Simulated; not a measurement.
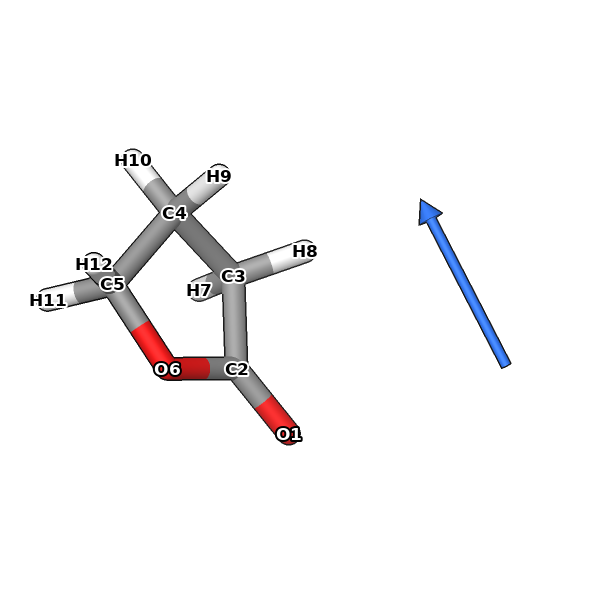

The arrow beside the molecule shows the direction of the dipole moment, from the negative to the positive end (its length means nothing). The computed structure is the end point of a PBE0-D4/def2-TZVP optimisation. No frequency run is at hand to confirm it as a minimum. Method: RKS PBE0-D4/def2-TZVP.

> How large is the dipole moment?

4.64 D; it points from the side of O1 to the side of H10 (the outermost atoms at the two ends).

Timing: a run of the PBE0-D4/def2-TZVP relaxation behind this (12 atoms in its input) took 61 s on 4 threads of Arm Neoverse N1. The host was shared, so the time is rough. The program was a development build.
